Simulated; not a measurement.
Run report: C2H3F3 (charge +1), geometry relaxation

- system: C2H3F3, charge +1, multiplicity 2
- method: UKS PBE-D4/def2-SVP

The geometry comes from this level: GFN2-xTB. Figures and captions count atoms from 1; the log counts them from 0 in places.

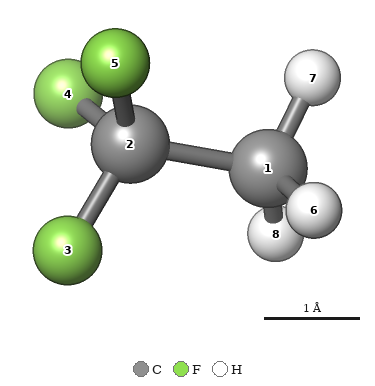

The input geometry (ball-and-stick view, seen at a tilt; atoms are numbered from 1 in the order of the input).

Input:
```yaml
crystal:
  periodic: [false, false, false]
  atoms:
    - { symbol: C, position_ang: [1.54301, -0.29217, 0.04225] }
    - { symbol: C, position_ang: [0.06251, -0.01128, 0.00151] }
    - { symbol: F, position_ang: [-0.58417, -0.77614, -0.89237] }
    - { symbol: F, position_ang: [-0.1913, 1.26201, -0.33273] }
    - { symbol: F, position_ang: [-0.53731, -0.22157, 1.18413] }
    - { symbol: H, position_ang: [1.69217, -1.34284, 0.30989] }
    - { symbol: H, position_ang: [2.00223, 0.37847, 0.78136] }
    - { symbol: H, position_ang: [1.97692, -0.11859, -0.91674] }
magnetization:
  spin_polarized: true
  initial_magnetization: 1
total_charge: 1
basis:
  gaussian: { orbitals: def2-SVP }
hamiltonian:
  xc: pbe
  dispersion: d4
relax:
  f_tol: 0.03
  max_steps: 200
```

Hardware: 4 threads of Intel Xeon (Sapphire Rapids), 64 GiB of memory available, shared host.

Launch command:
```bash
dft run input.yaml --threads 4 --pin off --max-ram 10240MiB --backend cpu --events-out ev --progress --plain --runs-dir out
```

Output:
```
The last accepted step is kept in [file] (removed where the run ends without a failure and the disk answers)
Engine: dft, x86_64-unknown-linux-gnu
Functional definition: PBE
  parameter kappa = 0.804
  parameter beta = 0.06672455060314922
  exchange = pbe_x(kappa = kappa, mu = beta*pi^2/3)
  correlation = pbe_c(beta = beta)
934 factors; their error is unknown
mean field evaluation 1: about -10234.4891 eV, gradient 4.4e1 eV
mean field evaluation 2: about -10225.5648 eV, gradient 5.3e1 eV
mean field evaluation 4: about -10242.2107 eV, gradient 1.5e1 eV
mean field evaluation 8: about -10242.8443 eV, gradient 8.0e0 eV
mean field evaluation 16: about -10243.0532 eV, gradient 1.3e-2 eV
mean field evaluation 32: about -10242.1161 eV, gradient 1.0e1 eV
mean field evaluation 64: about -10242.8910 eV, gradient 1.1e0 eV
mean field -10243.05323094 eV, -376.4252632462 hartree, gradient 5.4e-6 eV, S^2 0.751270; 10 other end points of the search recorded, 0 dependent functions left out
the calculation of the forces begins
reference -10243.05324873 eV, -376.4252639000 hartree; 21, 20 occupied and 64, 65 virtual orbitals, 934 factors
relax step   1: F+E_penalty+E_count = -10243.14280337 eV  Δ(F+E_penalty+E_count) = +0.000e0 eV  max|allowed force component| = 6.096e0 eV/Å  Δτ_max = 0.0000 Å  (235 SCF iters, accepted)
these checks for a lower state are left out or cut short: starts, cluster_reference, orbital_swaps, neighbouring_geometries, increment
934 factors; their error is unknown
mean field -10243.54372363 eV, -376.4432885200 hartree, gradient 2.0e-5 eV, S^2 0.751229; 0 other end points of the search recorded, 0 dependent functions left out
the calculation of the forces begins
reference -10243.54374173 eV, -376.4432891852 hartree; 21, 20 occupied and 64, 65 virtual orbitals, 934 factors
relax step   2: F+E_penalty+E_count = -10243.63343377 eV  Δ(F+E_penalty+E_count) = -4.906e-1 eV  max|allowed force component| = 3.927e0 eV/Å  Δτ_max = 0.0665 Å  (36 SCF iters, accepted)
these checks for a lower state are left out or cut short: starts, cluster_reference, orbital_swaps, neighbouring_geometries, increment
934 factors; their error is unknown
mean field -10243.88768578 eV, -376.4559288959 hartree, gradient 2.4e-5 eV, S^2 0.751244; 0 other end points of the search recorded, 0 dependent functions left out
the calculation of the forces begins
reference -10243.88770448 eV, -376.4559295831 hartree; 21, 20 occupied and 64, 65 virtual orbitals, 934 factors
relax step   3: F+E_penalty+E_count = -10243.97736470 eV  Δ(F+E_penalty+E_count) = -3.439e-1 eV  max|allowed force component| = 9.325e-1 eV/Å  Δτ_max = 0.1029 Å  (37 SCF iters, accepted)
these checks for a lower state are left out or cut short: starts, cluster_reference, orbital_swaps, neighbouring_geometries, increment
934 factors; their error is unknown
mean field evaluation 96: about -10243.9233 eV, gradient 1.1e-5 eV
mean field -10243.92329763 eV, -376.4572376072 hartree, gradient 1.1e-5 eV, S^2 0.751415; 0 other end points of the search recorded, 0 dependent functions left out
the calculation of the forces begins
reference -10243.92331661 eV, -376.4572383047 hartree; 21, 20 occupied and 64, 65 virtual orbitals, 934 factors
relax step   4: F+E_penalty+E_count = -10244.01429078 eV  Δ(F+E_penalty+E_count) = -3.693e-2 eV  max|allowed force component| = 6.044e-1 eV/Å  Δτ_max = 0.1037 Å  (38 SCF iters, accepted)
these checks for a lower state are left out or cut short: starts, cluster_reference, orbital_swaps, neighbouring_geometries, increment
934 factors; their error is unknown
mean field -10243.95333572 eV, -376.4583414866 hartree, gradient 1.5e-5 eV, S^2 0.751276; 0 other end points of the search recorded, 0 dependent functions left out
the calculation of the forces begins
reference -10243.95335479 eV, -376.4583421874 hartree; 21, 20 occupied and 64, 65 virtual orbitals, 934 factors
relax step   5: F+E_penalty+E_count = -10244.04383497 eV  Δ(F+E_penalty+E_count) = -2.954e-2 eV  max|allowed force component| = 4.267e-1 eV/Å  Δτ_max = 0.0455 Å  (32 SCF iters, accepted)
these checks for a lower state are left out or cut short: starts, cluster_reference, orbital_swaps, neighbouring_geometries, increment
934 factors; their error is unknown
mean field -10243.94880949 eV, -376.4581751507 hartree, gradient 1.6e-5 eV, S^2 0.751235; 0 other end points of the search recorded, 0 dependent functions left out
the calculation of the forces begins
reference -10243.94882855 eV, -376.4581758512 hartree; 21, 20 occupied and 64, 65 virtual orbitals, 934 factors
relax step   6: F+E_penalty+E_count = -10244.03923951 eV  Δ(F+E_penalty+E_count) = +4.595e-3 eV  max|allowed force component| = 4.522e-1 eV/Å  Δτ_max = 0.0430 Å  (31 SCF iters, rejected (line search))
these checks for a lower state are left out or cut short: starts, cluster_reference, orbital_swaps, neighbouring_geometries, increment
934 factors; their error is unknown
mean field -10243.96067266 eV, -376.4586111144 hartree, gradient 8.7e-6 eV, S^2 0.751284; 0 other end points of the search recorded, 0 dependent functions left out
the calculation of the forces begins
reference -10243.96069173 eV, -376.4586118153 hartree; 21, 20 occupied and 64, 65 virtual orbitals, 934 factors
relax step   7: F+E_penalty+E_count = -10244.05124689 eV  Δ(F+E_penalty+E_count) = -7.412e-3 eV  max|allowed force component| = 1.810e-2 eV/Å  Δτ_max = 0.0208 Å  (32 SCF iters, accepted)
934 factors; their error is unknown
mean field evaluation 128: about -10243.9606 eV, gradient 9.5e-2 eV
```

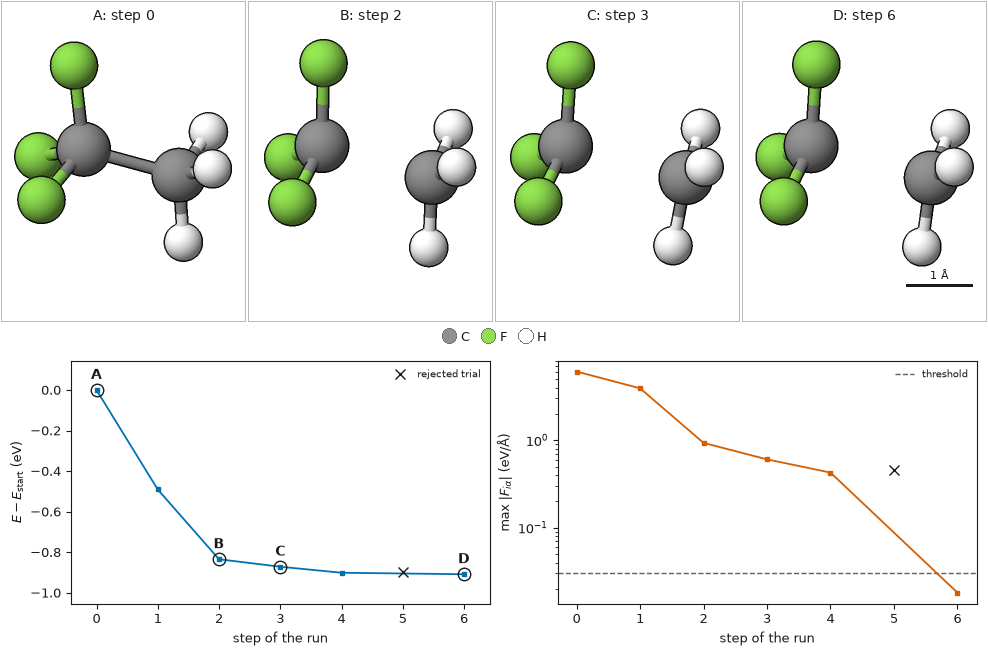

Frames of the relaxation (ball-and-stick view, seen at an oblique angle) above the curves, on which the letters mark them (the first geometry is step 0 here and step 1 in the log).

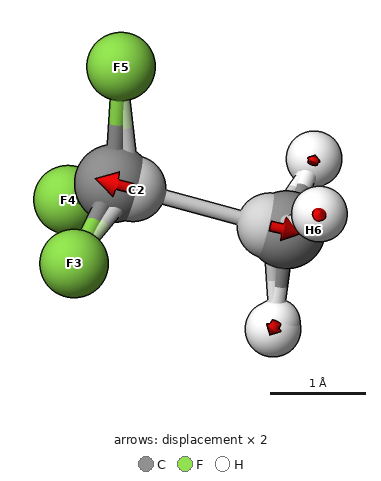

Start (faint) and end (solid) with the displacements as red arrows, magnified 2 times (ball-and-stick view, seen at an oblique angle). The two geometries are laid on each other by the best rigid fit. C2 moves most after the best rigid fit: 0.21 Å. Largest moves by element: C 0.21 Å, H 0.09 Å, F 0.03 Å. Among the contacts that change: C1–C2 1.507 → 1.898 Å, C2–F3 1.342 → 1.294 Å, C1–H8 1.067 → 1.106 Å, C1–H6 1.094 → 1.106 Å. Among the angles that change: H6–C1–H8 108.7° → 117.6°, F3–C2–F4 106.5° → 115.4°, H7–C1–H8 109.6° → 117.6°. The energy falls by 0.908 eV in 6 geometry steps. Largest force component: 6.1 eV/Å at the start, 0.018 eV/Å at the end. The line search rejected the trial step at point 5 (counted from 0) and went back. (Atoms are counted from 1 in the order of the input.)

```
mean field -10243.96067266 eV, -376.4586111144 hartree, gradient 8.9e-6 eV, S^2 0.751284; 1 other end points of the search recorded, 0 dependent functions left out
the calculation of the forces begins
reference -10243.96069173 eV, -376.4586118153 hartree; 21, 20 occupied and 64, 65 virtual orbitals, 934 factors
Total energy: -10244.05126596 eV, -376.4619403568 hartree
Atom 0 at     1.716812    -0.328721     0.053122 Å, force    -0.004483     0.002145    -0.000432 eV/Å
Atom 1 at    -0.145246     0.032274    -0.005664 Å, force    -0.016229     0.010643    -0.001986 eV/Å
Atom 2 at    -0.563774    -0.796135    -0.907351 Å, force     0.003579     0.006459     0.009318 eV/Å
Atom 3 at    -0.178739     1.281668    -0.341605 Å, force     0.000815    -0.018100     0.005751 eV/Å
Atom 4 at    -0.522802    -0.227178     1.204552 Å, force     0.010462     0.001311    -0.014645 eV/Å
Atom 5 at     1.677523    -1.396408     0.340900 Å, force     0.000200    -0.000420     0.001477 eV/Å
Atom 6 at     2.010329     0.401992     0.830453 Å, force     0.000613    -0.001020     0.001492 eV/Å
Atom 7 at     1.969957    -0.089600    -0.997107 Å, force     0.005043    -0.001018    -0.000975 eV/Å
Dipole moment:     0.668802    -0.129931     0.021359 e Å
```

Trajectory as extended XYZ (Å, eV, eV/Å), 7 frames, from step=1 to step=7:
```
8
Properties=species:S:1:pos:R:3:forces:R:3 step=1 energy=-10243.14280
C     1.5430   -0.2922    0.0423    2.8432  -0.6284   0.7292
C     0.0625   -0.0113    0.0015   -6.0956   1.0207   0.2746
F    -0.5842   -0.7761   -0.8924    1.2664  -0.5779  -0.3518
F    -0.1913    1.2620   -0.3327    1.3480   0.2905  -0.1638
F    -0.5373   -0.2216    1.1841    1.1792  -0.3373   0.4081
H     1.6922   -1.3428    0.3099   -0.4968  -0.6905   0.2328
H     2.0022    0.3785    0.7814   -0.2842   0.5065   0.4299
H     1.9769   -0.1186   -0.9167    0.2398   0.4164  -1.5588
8
Properties=species:S:1:pos:R:3:forces:R:3 step=2 energy=-10243.63343
C     1.5557   -0.2936    0.0389    2.5199  -0.5237   0.1860
C     0.0223   -0.0042    0.0098   -3.9266   0.6429   0.1546
F    -0.5296   -0.8101   -0.9094    0.7231   0.3020   0.4415
F    -0.1341    1.2808   -0.3374    0.4983  -0.6489   0.1569
F    -0.4965   -0.2388    1.2212    0.6832   0.0693  -0.6952
H     1.6314   -1.3663    0.3183   -0.2383  -0.0444   0.0371
H     1.9570    0.4087    0.8009   -0.1976   0.0848   0.0467
H     1.9579   -0.0986   -0.9650   -0.0621   0.1181  -0.3274
8
Properties=species:S:1:pos:R:3:forces:R:3 step=3 energy=-10243.97737
C     1.6426   -0.3092    0.0363    0.7409  -0.2065   0.0720
C    -0.0787    0.0133    0.0179   -0.9325   0.2238  -0.2756
F    -0.5261   -0.8177   -0.9086    0.2349   0.5282   0.6324
F    -0.1365    1.2860   -0.3360   -0.0135  -0.7954   0.2687
F    -0.5148   -0.2366    1.2304    0.2811   0.1547  -0.7338
H     1.6252   -1.3906    0.3239   -0.0146   0.3098  -0.0650
H     1.9667    0.4222    0.8158   -0.1060  -0.1722  -0.1585
H     1.9857   -0.0895   -1.0024   -0.1904  -0.0423   0.2598
8
Properties=species:S:1:pos:R:3:forces:R:3 step=4 energy=-10244.01429
C     1.7387   -0.3359    0.0647   -0.6044   0.2386  -0.3630
C    -0.1234    0.0274   -0.0049    0.0005   0.0428   0.0328
F    -0.5392   -0.7978   -0.9011   -0.1159  -0.2094  -0.2589
F    -0.1555    1.2719   -0.3376   -0.0127   0.2823  -0.0996
F    -0.4985   -0.2306    1.1996   -0.1231  -0.0720   0.3383
H     1.6339   -1.3961    0.3245    0.2598  -0.2731   0.2265
H     1.9722    0.4247    0.8205    0.3063   0.0007   0.2861
H     1.9358   -0.0857   -0.9883    0.2894  -0.0100  -0.1622
8
Properties=species:S:1:pos:R:3:forces:R:3 step=5 energy=-10244.04384
C     1.6964   -0.3246    0.0524    0.2487  -0.0502   0.0089
C    -0.1467    0.0326   -0.0055    0.4267  -0.1007   0.0107
F    -0.5479   -0.7997   -0.9068   -0.2167  -0.0456  -0.0946
F    -0.1623    1.2785   -0.3410   -0.1825   0.1743  -0.0421
F    -0.5078   -0.2304    1.2052   -0.2052   0.0088   0.1172
H     1.6691   -1.3928    0.3400   -0.0248   0.0060   0.0000
H     2.0020    0.4024    0.8288   -0.0259   0.0038  -0.0003
H     1.9612   -0.0882   -0.9958   -0.0204   0.0036   0.0003
8
Properties=species:S:1:pos:R:3:forces:R:3 step=6 energy=-10244.03924 accepted=F
C     1.7235   -0.3305    0.0554   -0.0038   0.0125   0.0172
C    -0.1481    0.0333   -0.0081   -0.4522   0.0800   0.0424
F    -0.5894   -0.7886   -0.9063    0.2193  -0.0552  -0.0216
F    -0.2038    1.2835   -0.3417    0.2218  -0.0250  -0.0091
F    -0.5429   -0.2225    1.1997    0.2176  -0.0419   0.0083
H     1.7022   -1.3954    0.3387   -0.1032  -0.1416   0.0639
H     2.0322    0.3951    0.8265   -0.0593   0.1016   0.1137
H     1.9904   -0.0969   -0.9868   -0.0402   0.0696  -0.2149
8
Properties=species:S:1:pos:R:3:forces:R:3 step=7 energy=-10244.05125
C     1.7168   -0.3287    0.0531   -0.0045   0.0021  -0.0004
C    -0.1452    0.0323   -0.0057   -0.0162   0.0106  -0.0020
F    -0.5638   -0.7961   -0.9074    0.0036   0.0065   0.0093
F    -0.1787    1.2817   -0.3416    0.0008  -0.0181   0.0058
F    -0.5228   -0.2272    1.2046    0.0105   0.0013  -0.0146
H     1.6775   -1.3964    0.3409    0.0002  -0.0004   0.0015
H     2.0103    0.4020    0.8305    0.0006  -0.0010   0.0015
H     1.9700   -0.0896   -0.9971    0.0050  -0.0010  -0.0010
```

Key numbers:

```tsv
quantity	value
outcome	converged
total energy	−10244.0513 eV
mean-field energy	−10243.9607 eV
⟨S²⟩	0.751
SCF solution under orbital rotations	stable
largest force (length of the vector) at the end	0.020 eV/Å
wall time	7 s (CPU time 24 s)
peak memory	0.17 GiB
```
